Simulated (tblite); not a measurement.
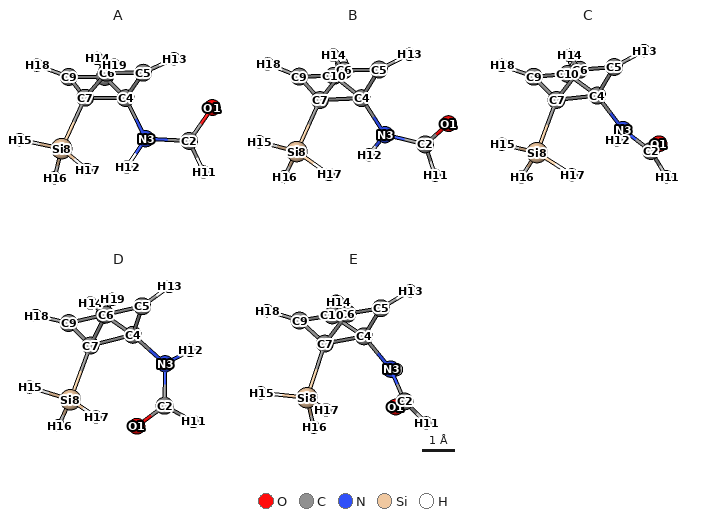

5 geometries from one relaxation of C₇H₉NOSi, in shuffled order. The picture is a ball-and-stick view, seen at a tilt.

Computed with GFN2-xTB geometry optimisation, gas phase in tblite. 

> Order the frames from highest to lowest energy.

A, B, C, E, D. They are steps 0, 96, 160, 202, 262, at +1.404 eV, +0.141 eV, +0.108 eV, +0.060 eV relative to the last. After 262 geometry steps the energy has fallen by 1.404 eV. The atom that moves furthest after the best rigid fit is O1 (3.46 Å). By element the largest moves are O 3.46 Å, H 2.87 Å, C 1.05 Å, N 0.89 Å, Si 0.35 Å. Among the contacts that change: O1–Si8 5.278 → 2.463 Å, C4–C7 1.460 → 1.567 Å, C2–N3 1.417 → 1.333 Å, C4–C10 1.444 → 1.516 Å. Bond angles that change, for instance: H16–Si8–H17 110.8° → 121.6°, N3–C4–C7 118.3° → 127.6°, C4–C7–Si8 118.6° → 127.8°. Among other motions, torsion angles change about N3–C4 by about 165°. Cost: 2.4 s on 1 thread of Arm Neoverse V1, with other jobs on the host.
